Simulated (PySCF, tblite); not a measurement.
**C2H7AsBO radical: geometry, infrared bands and EPR parameters**

Wanted: the infrared bands and EPR parameters of C2H7AsBO radical (`[CH2]COB[AsH2]`), by calculation.

Computed with tblite 0.8.0 and PySCF 2.14.0, with density-fitted response routines of our own, on a single molecule in the gas phase. Atoms count from 0, in the outputs and in this text.

## Step 1: The molecule as given

12 atoms, charge 0, multiplicity 2; geometry from: force field or distance geometry start.

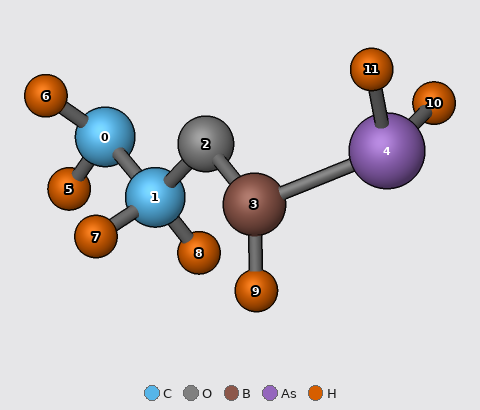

As it starts; carbon blue, oxygen grey, boron brown, arsenic purple, hydrogen orange, atoms numbered.

## Step 2: Optimising the geometry with GFN2-xTB

The job: settings as JSON, then the geometry in Å.

```
{"job": {"kind": "relax", "xc": "GFN2-xTB", "basis": "xTB"}, "charge": 0, "multiplicity": 2}
C     -2.047000     1.142400    -0.440800
C     -1.141900    -0.021900    -0.206500
O      0.104200     0.307600     0.332300
B      0.971700    -0.844000     0.546600
As     2.961700    -0.476400     0.178100
H     -2.990700     0.735200    -0.886500
H     -2.310100     1.560600     0.559000
H     -1.638100    -0.661300     0.582700
H     -1.086100    -0.619900    -1.111200
H      0.589700    -1.882200     0.071600
H      2.980300     0.515500    -1.046600
H      3.607500     0.243600     1.395300
```

Command:

```sh
> OMP_NUM_THREADS=1 python probes_run.py task.json out
```

This one command runs all jobs of the session in turn.

What it wrote:

```text
step      E/eV     max force
  0    -418.67196    3.617
  1    -419.16515    2.025
  2    -419.42338    3.106
  3    -419.63044    1.528
  4    -419.91154    1.051
  5    -419.96301    0.801
  6    -420.02639    0.497
  7    -420.04861    0.467
  8    -420.07896    0.444
  9    -420.10257    0.425
 10    -420.12375    0.375
 11    -420.14198    0.414
 12    -420.16476    0.482
 13    -420.18938    0.548
 14    -420.21132    0.454
 15    -420.23130    0.459
 16    -420.25104    0.521
 17    -420.27284    0.489
 18    -420.29542    0.412
 19    -420.31278    0.303
 20    -420.32824    0.376
 21    -420.34590    0.416
 22    -420.36236    0.482
 23    -420.38330    0.442
 24    -420.40293    0.253
 25    -420.41020    0.187
 26    -420.41333    0.178
 27    -420.41629    0.166
 28    -420.41809    0.155
 29    -420.42039    0.189
 30    -420.42320    0.173
 31    -420.42620    0.173
 32    -420.42884    0.167
 33    -420.43160    0.129
 34    -420.43520    0.169
 35    -420.44039    0.206
 36    -420.44557    0.199
 37    -420.44903    0.157
 38    -420.45188    0.129
 39    -420.45410    0.135
 40    -420.45625    0.171
 41    -420.45850    0.172
 42    -420.46107    0.148
 43    -420.46413    0.183
 44    -420.46740    0.175
 45    -420.47048    0.174
 46    -420.47303    0.133
 47    -420.47569    0.158
 48    -420.47778    0.120
 49    -420.47933    0.091
 50    -420.48090    0.112
 51    -420.48285    0.132
 52    -420.48527    0.180
 53    -420.48867    0.173
 54    -420.49304    0.187
 55    -420.49770    0.197
 56    -420.50194    0.176
 57    -420.50638    0.132
 58    -420.50820    0.146
 59    -420.50891    0.149
 60    -420.51055    0.081
 61    -420.51190    0.070
 62    -420.51487    0.108
 63    -420.51802    0.173
 64    -420.52081    0.171
 65    -420.52351    0.178
 66    -420.52794    0.227
 67    -420.53115    0.175
 68    -420.53413    0.213
 69    -420.53652    0.120
 70    -420.53794    0.119
 71    -420.53883    0.103
 72    -420.54007    0.101
 73    -420.54176    0.109
 74    -420.54316    0.089
 75    -420.54434    0.097
 76    -420.54506    0.070
 77    -420.54556    0.057
 78    -420.54581    0.050
 79    -420.54603    0.033
 80    -420.54619    0.025
 81    -420.54632    0.032
 82    -420.54647    0.036
 83    -420.54661    0.031
 84    -420.54673    0.029
 85    -420.54682    0.028
 86    -420.54694    0.033
 87    -420.54709    0.029
 88    -420.54726    0.034
 89    -420.54746    0.036
 90    -420.54774    0.047
 91    -420.54823    0.061
 92    -420.54913    0.081
 93    -420.55042    0.107
 94    -420.55196    0.120
 95    -420.55362    0.126
 96    -420.55298    0.234
 97    -420.55480    0.083
 98    -420.55502    0.079
 99    -420.55534    0.086
100    -420.55560    0.043
101    -420.55579    0.052
102    -420.55596    0.033
103    -420.55606    0.035
104    -420.55618    0.039
105    -420.55630    0.039
106    -420.55646    0.040
107    -420.55664    0.027
108    -420.55675    0.022
109    -420.55681    0.016
110    -420.55685    0.014
111    -420.55688    0.010
112    -420.55689    0.008
```

The steps of the relaxation: (not every step is listed)

| step | energy from step 0 (eV) | largest force (eV/Å) |
| --- | --- | --- |
| 0 | 0.0000 | 3.6170 |
| 1 | -0.4932 | 2.0253 |
| 2 | -0.7514 | 3.1057 |
| 3 | -0.9585 | 1.5279 |
| 4 | -1.2396 | 1.0506 |
| 5 | -1.2910 | 0.8010 |
| 6 | -1.3544 | 0.4967 |
| 7 | -1.3766 | 0.4671 |
| 8 | -1.4070 | 0.4444 |
| 17 | -1.6009 | 0.4891 |
| 26 | -1.7414 | 0.1777 |
| 35 | -1.7684 | 0.2059 |
| 44 | -1.7954 | 0.1748 |
| 53 | -1.8167 | 0.1734 |
| 62 | -1.8429 | 0.1081 |
| 71 | -1.8669 | 0.1029 |
| 80 | -1.8742 | 0.0255 |
| 89 | -1.8755 | 0.0361 |
| 98 | -1.8831 | 0.0786 |
| 107 | -1.8847 | 0.0269 |
| 108 | -1.8848 | 0.0221 |
| 109 | -1.8848 | 0.0157 |
| 110 | -1.8849 | 0.0144 |
| 111 | -1.8849 | 0.0102 |
| 112 | -1.8849 | 0.0082 |

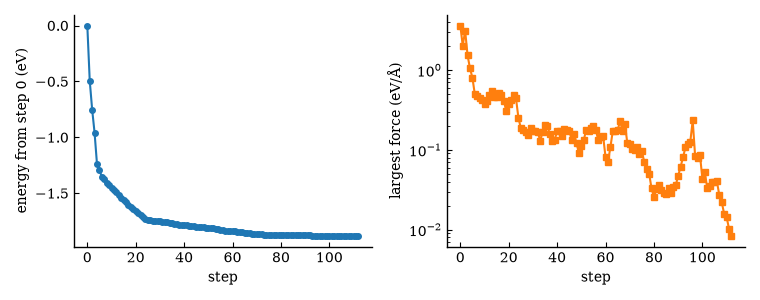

Energy and largest force along the relaxation.

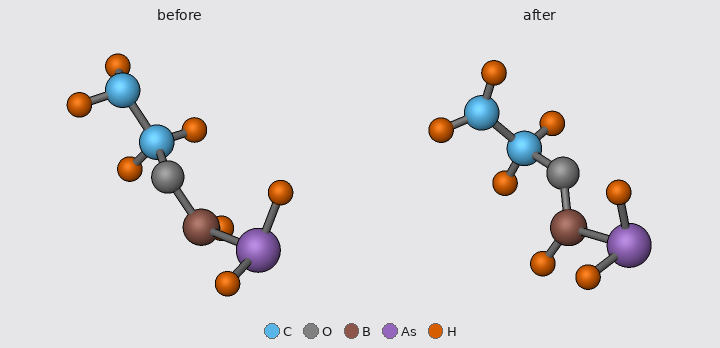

The geometry before (left) and after (right).

Distances of close pairs at the start and the end, largest changes first:

| bond | before (Å) | after (Å) | change (Å) |
| --- | --- | --- | --- |
| O2–B3 | 1.458 | 1.310 | -0.147 |
| As4–H10 | 1.576 | 1.498 | -0.078 |
| C1–O2 | 1.397 | 1.465 | +0.068 |
| As4–H11 | 1.555 | 1.505 | -0.050 |
| C0–H5 | 1.120 | 1.073 | -0.047 |
| C0–H6 | 1.115 | 1.073 | -0.042 |
| C1–H7 | 1.130 | 1.094 | -0.036 |
| C0–C1 | 1.493 | 1.460 | -0.033 |

The end geometry stands in the next job.

## Step 3: Vibrational analysis with GFN2-xTB

The job: settings as JSON, then the geometry in Å.

```
{"job": {"kind": "ir", "xc": "GFN2-xTB", "basis": "xTB"}, "charge": 0, "multiplicity": 2}
C     -1.961751     0.932845    -0.144024
C     -1.335051    -0.367150    -0.366746
O      0.120282    -0.232724    -0.465815
B      0.992572    -0.755018     0.360969
As     2.930188    -0.401358    -0.160930
H     -1.989398     1.652336    -0.939735
H     -2.175652     1.268826     0.852052
H     -1.555048    -1.070158     0.442628
H     -1.628395    -0.799247    -1.330404
H      0.699437    -1.413461     1.299971
H      2.649918     0.951684    -0.739113
H      3.254097     0.232741     1.165120
```

What it wrote:

```text
mode    cm-1     km/mol
  1      53.1      0.81
  2     101.9      1.31
  3     111.7      0.78
  4     142.4      3.31
  5     163.1      1.70
  6     269.4      1.44
  7     379.8      6.55
  8     548.4     58.06
  9     573.0     71.37
 10     589.8     42.20
 11     699.8      6.08
 12     766.0     20.31
 13     775.6     41.18
 14     813.5      4.15
 15    1005.3    179.72
 16    1033.0     32.52
 17    1088.5     15.68
 18    1138.0     19.23
 19    1205.8      2.95
 20    1267.7     15.90
 21    1336.8     18.54
 22    1398.2      2.78
 23    1451.6      3.28
 24    1890.4    731.28
 25    1941.3    663.89
 26    2490.6    206.30
 27    2909.9     21.44
 28    2931.0     38.80
 29    3131.9      8.09
 30    3175.0     25.18
```

The strongest bands and the atoms that carry them (share of the mass-weighted mode):

| cm⁻¹ | km/mol | atoms |
| --- | --- | --- |
| 548 | 58.1 | B3 31 %, H10 23 %, H9 15 % |
| 573 | 71.4 | H11 26 %, C0 17 %, H5 15 %, H9 13 % |
| 590 | 42.2 | H11 44 %, C0 14 % |
| 776 | 41.2 | H9 47 %, B3 30 % |
| 1005 | 179.7 | H11 49 %, H10 48 % |
| 1890 | 731.3 | H11 99 % |
| 1941 | 663.9 | H10 99 % |
| 2491 | 206.3 | H9 93 % |

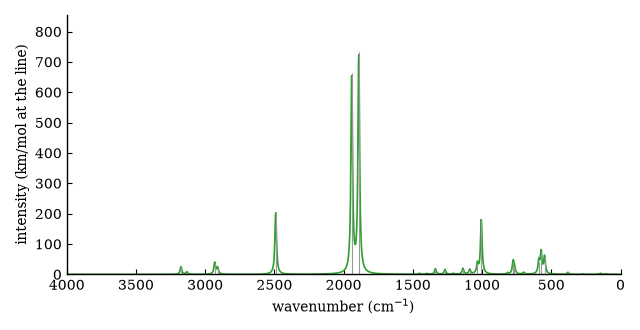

The infrared spectrum from these modes, unscaled. Lines are broadened to a width of 14 cm⁻¹ (Lorentzian).

## Step 4: g tensor and hyperfine couplings: B3LYP/def2-TZVP-core+pcH-1

The job, as its differences from that of step 3:

```diff
@@ -1,2 +1,2 @@
-{"job": {"kind": "ir", "xc": "GFN2-xTB", "basis": "xTB"}, "charge": 0, "multiplicity": 2}
+{"job": {"kind": "epr", "basis": "pcH-1"}, "charge": 0, "multiplicity": 2}
 C     -1.961751     0.932845    -0.144024
```

Level: UKS B3LYP, def2-TZVP-core on As, pcH-1 on B C H O, non-relativistic, mean-field spin-orbit, GIAO.

What it wrote:

```text
UKS, coarse grid
  cycle   1  E = -2416.31000660  |g| = 1.41e+00
  cycle   2  E = -2416.12327456  |g| = 1.01e+00
  cycle   3  E = -2416.25865311  |g| = 6.87e-01
  cycle   4  E = -2416.41177588  |g| = 9.97e-02
  cycle   5  E = -2416.41296926  |g| = 3.30e-02
  cycle   6  E = -2416.41325300  |g| = 5.32e-03
  cycle   7  E = -2416.41326597  |g| = 1.66e-03
  cycle   8  E = -2416.41326850  |g| = 4.96e-04
UKS, final grid
  cycle   1  E = -2416.41328184  |g| = 4.08e-04
  cycle   2  E = -2416.41328183  |g| = 4.58e-04
  cycle   3  E = -2416.41328193  |g| = 8.17e-05
  cycle   4  E = -2416.41328193  |g| = 4.36e-05
  cycle   5  E = -2416.41328193  |g| = 1.26e-05
E = -2416.41328193 Eh   <S^2> = 0.7535 (exact 0.7500)
g shifts (ppm)      1          2          3
  rmc          -151       -151       -151
  gc             29         11         35
  oz_so        -525        -92        749
  total        -647       -233        633
hyperfine (MHz)  atom isotope    a_iso     a_fc   dipolar eigenvalues
    0   13C     100.77     100.88    -80.88    -80.13    161.00
    1   13C     -15.73     -15.73     -2.14     -0.97      3.11
    2   17O     -64.95     -64.98    -20.06      9.68     10.38
    3   11B      -0.72      -0.71     -1.60     -1.17      2.77
    4  75As       2.36       2.62     -2.82     -2.55      5.38
    5    1H     -61.01     -61.02    -38.42     -1.48     39.90
    6    1H     -59.14     -59.15    -38.67     -1.27     39.94
    7    1H       7.45       7.45     -6.27     -3.98     10.25
    8    1H      39.15      39.15     -6.73     -3.35     10.08
    9    1H      -0.31      -0.31     -1.56     -1.17      2.73
   10    1H       0.07       0.07     -1.01     -0.69      1.71
   11    1H       2.21       2.20     -0.68     -0.43      1.11
```

Run time: 89 s. Hardware: 1 thread of Arm Neoverse V1, shared host; peak memory 0.97 GiB.

Principal g values 2.00167, 2.00209, 2.00295; g(iso) = 2.00224, against 2.00232 for a free electron.

Mean a(iso) over the nuclei that a row names, and the largest dipolar term of the row (other rows stand at the frozen geometry):

| nuclei | isotope | a(iso) (MHz) | a(iso) (G, at g = 2.0023) | largest dipolar term (MHz) |
| --- | --- | --- | --- | --- |
| C0 | 13C | 100.8 | 36.0 | 161.0 |
| O2 | 17O | -65.0 | -23.2 | -20.1 |
| H5, H6 | 1H | -60.1 | -21.4 | 39.9 |
| H7, H8 | 1H | 23.3 | 8.3 | 10.3 |
| C1 | 13C | -15.7 | -5.6 | 3.1 |
| As4 | 75As | 2.4 | 0.8 | 5.4 |
| H10, H11 | 1H | 1.1 | 0.4 | 1.7 |
| B3 | 11B | -0.7 | -0.3 | 2.8 |
| H9 | 1H | -0.3 | -0.1 | 2.7 |

Mulliken spin populations:

| atom | value (e) |
| --- | --- |
| C0 | 1.06 |
| C1 | -0.05 |
| O2 | 0.05 |
| B3 | 0.00 |
| As4 | 0.01 |
| H5 | -0.04 |
| H6 | -0.04 |
| H7 | 0.00 |
| H8 | 0.02 |
| H9 | 0.00 |
| H10 | 0.00 |
| H11 | 0.00 |

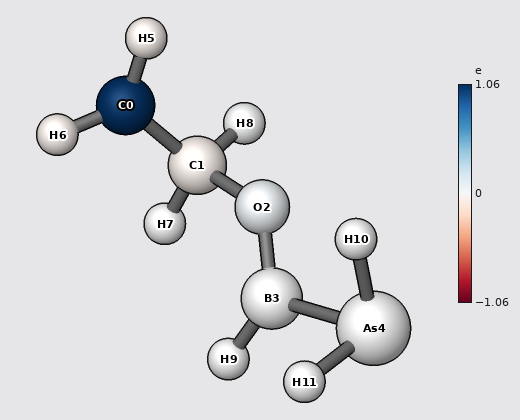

Mulliken spin populations, as colours on the atoms.

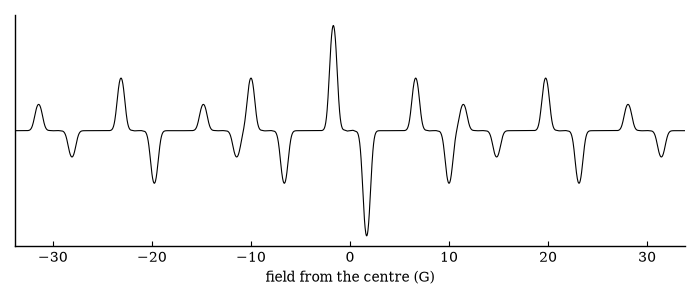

First-order isotropic spectrum (first derivative, main isotopes with spin only, couplings over 0.8 MHz, Gaussian width 0.3 G; couplings of the frozen geometry, rotation of groups not averaged beyond the rows shown).

The fields below are evaluated on a grid from the run's orbitals.

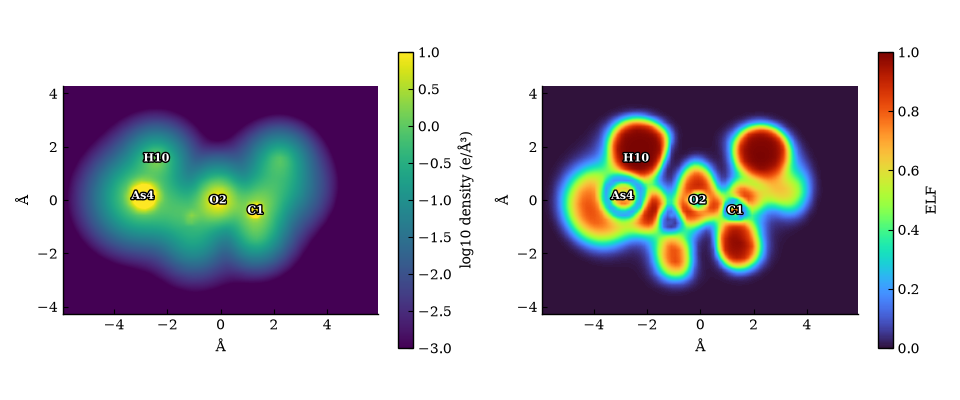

Density (left) and ELF (right) in a plane through or near 4 of the atoms.

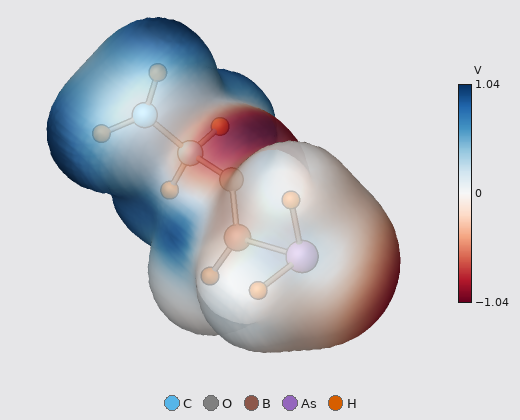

Electrostatic potential on the surface of density 0.002 e/bohr³; red is low, blue high. It runs from -0.90 V near O2 to 1.04 V near H6.

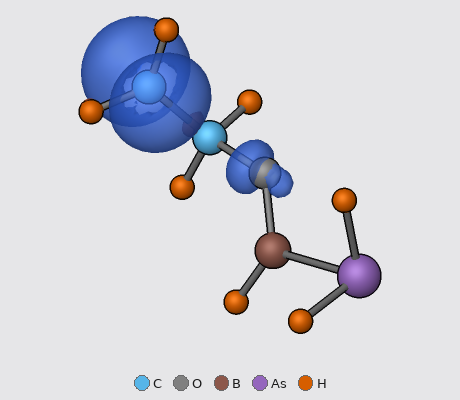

Spin density at ±0.04 e/Å³ (alpha excess blue, beta excess red).

## Step 5: What came out

| quantity | value |
| --- | --- |
| strongest single infrared mode (GFN2-xTB) | 1890 cm⁻¹, 731 km/mol |
| zero-point energy (GFN2-xTB) | 50.6 kcal/mol |
| g(iso) (B3LYP) | 2.00224 |
| ⟨S²⟩ | 0.753 (exact 0.75) |
| largest a(iso) (averaged by class) | 13C on C0, 100.8 MHz |
| potential on the surface of density 0.002 e/bohr³, 1st and 99th percentile | -0.90 V and 1.04 V |

In words: Over 112 steps the energy fell by 1.885 eV; of the close pairs, O2–B3 changed most, 1.458 to 1.310 Å. No mode is imaginary among the 30: a minimum at this level. The strongest single mode, at 1890 cm⁻¹, moves mainly H11. Unscaled tight-binding wavenumbers are off by several per cent, some by more. Its intensities can rank the bands wrongly. C0 carries the largest spin population, 1.06 e. The isotropic g lies 0.1 ppt below the free-electron value. The hyperfine terms hold no scalar relativity, which the heavier nuclei need. These values are for one conformer; the search (at its own cheap level) found 1 more, at 0.59 kcal/mol, and measured spectra average over such forms.
